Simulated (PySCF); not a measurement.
# Run report: GeCl$_{4}$, geometry relaxation

- system: GeCl$_{4}$ (germanium tetrachloride), SMILES [Cl][Ge]([Cl])([Cl])[Cl]
- method: PBE0/pcSseg-1 tight geometry optimisation and Hessian, gas phase (PySCF 2.14.0)

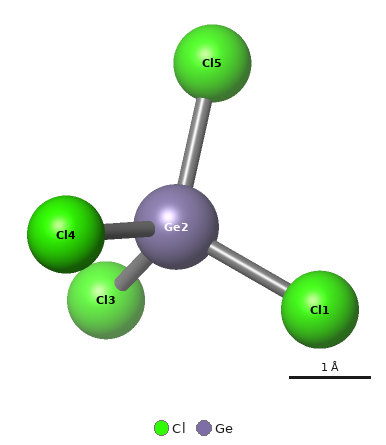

Figure 1. The starting structure (ball-and-stick view, seen on its broad side; atoms are numbered from 1 in the order of the input). Sticks mark near contacts. Bond lengths as drawn: Cl–Ge 2.13 Å.

Summary

- outcome: converged
- wavenumbers, lowest and highest: 123 and 465 cm⁻¹
- hardware: 1 CPU thread, shared host
- wall time: 5.1 min
- peak memory: 0.61 GiB

Input
```
{"job": {"xc": "PBE0", "basis": "pcSseg-1", "grid": 2, "temperatures": [200, 298.15], "kind": "geom"}, "charge": 0, "multiplicity": 1}
Cl    -1.141437     1.663496     0.655729
Ge     0.006904     0.002327    -0.013626
Cl    -1.173139    -1.196934    -1.315704
Cl     1.724583     0.701201    -1.056279
Cl     0.617577    -1.158679     1.661139
```

The first line tells a small driver script what to run in PySCF; the rest is the geometry in Å.

Run as:
```bash
OMP_NUM_THREADS=1 python <driver script> task.json out
```

Log
```
step   0  E = -106581.9153675 eV  max force = 0.14690
step   1  E = -106581.9173787 eV  max force = 0.09481
step   2  E = -106581.9186786 eV  max force = 0.00231
step   3  E = -106581.9186793 eV  max force = 0.00051
step   4  E = -106581.9186793 eV  max force = 0.00051
harmonic wavenumbers (cm-1): 122.9 123.1 167.7 167.9 168.1 398.6 465.0 465.0 465.1
```

Trajectory as extended XYZ (Å, eV, eV/Å), 5 frames, from step=0 to step=4
```
5
Properties=species:S:1:pos:R:3:forces:R:3 step=0 energy=-106581.91537
Cl   -1.1414    1.6635    0.6557    0.0979  -0.1427  -0.0578
Ge    0.0069    0.0023   -0.0136    0.0009   0.0028  -0.0015
Cl   -1.1731   -1.1969   -1.3157    0.1000   0.1020   0.1106
Cl    1.7246    0.7012   -1.0563   -0.1469  -0.0595   0.0900
Cl    0.6176   -1.1587    1.6611   -0.0520   0.0974  -0.1414
5
Properties=species:S:1:pos:R:3:forces:R:3 step=1 energy=-106581.91738
Cl   -1.1336    1.6519    0.6508   -0.0633   0.0915   0.0372
Ge    0.0071    0.0024   -0.0137   -0.0008  -0.0022   0.0010
Cl   -1.1653   -1.1886   -1.3064   -0.0636  -0.0652  -0.0717
Cl    1.7128    0.6966   -1.0489    0.0948   0.0387  -0.0570
Cl    0.6134   -1.1509    1.6495    0.0330  -0.0628   0.0905
5
Properties=species:S:1:pos:R:3:forces:R:3 step=2 energy=-106581.91868
Cl   -1.1366    1.6565    0.6527    0.0012  -0.0023  -0.0008
Ge    0.0070    0.0024   -0.0137    0.0001   0.0002  -0.0001
Cl   -1.1684   -1.1919   -1.3101    0.0018   0.0016   0.0011
Cl    1.7174    0.6984   -1.0518   -0.0020  -0.0006   0.0018
Cl    0.6151   -1.1539    1.6541   -0.0010   0.0011  -0.0020
5
Properties=species:S:1:pos:R:3:forces:R:3 step=3 energy=-106581.91868
Cl   -1.1366    1.6564    0.6527   -0.0003  -0.0002   0.0001
Ge    0.0070    0.0024   -0.0137   -0.0001  -0.0001   0.0000
Cl   -1.1683   -1.1918   -1.3100    0.0004   0.0002  -0.0004
Cl    1.7173    0.6983   -1.0517    0.0002   0.0003   0.0005
Cl    0.6150   -1.1539    1.6540   -0.0003  -0.0002  -0.0002
5
Properties=species:S:1:pos:R:3:forces:R:3 step=4 energy=-106581.91868
Cl   -1.1366    1.6564    0.6527   -0.0003  -0.0002   0.0001
Ge    0.0070    0.0024   -0.0137   -0.0001  -0.0001   0.0000
Cl   -1.1683   -1.1918   -1.3100    0.0004   0.0002  -0.0004
Cl    1.7173    0.6983   -1.0517    0.0002   0.0003   0.0005
Cl    0.6150   -1.1539    1.6540   -0.0003  -0.0002  -0.0002
```

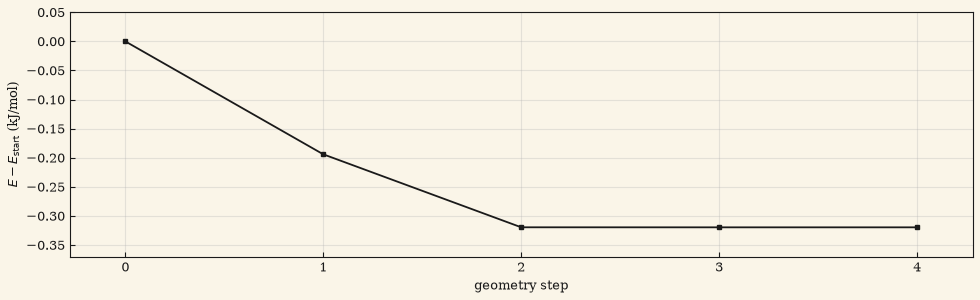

Figure 2. Progress of the relaxation, step by step (steps are counted from 0). The largest moves after the best rigid fit, 0.009 Å, are those of Cl1, Cl3, Cl4 and Cl5. Ge stays in place. Among the contacts that change: Cl1–Ge2 2.127 → 2.118 Å. Over 4 geometry steps the energy falls by 0.32 kJ/mol. The largest force component goes from 0.15 to 0.00051 eV/Å. (Atoms are counted from 1 in the order of the input.)

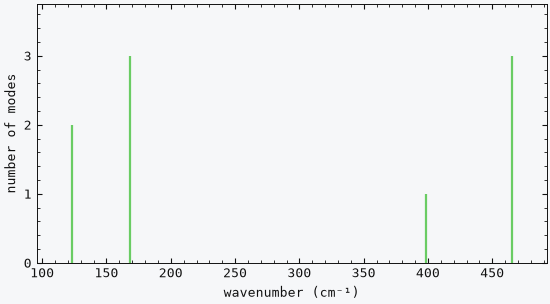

Figure 3. Harmonic vibrational wavenumbers from the force constants; neighbouring modes closer than 3 cm⁻¹ are counted in one stick. 9 modes from 123 to 465 cm⁻¹, none imaginary.

Hardware: one thread of Intel Xeon Platinum 8375C. The machine was shared with other jobs.
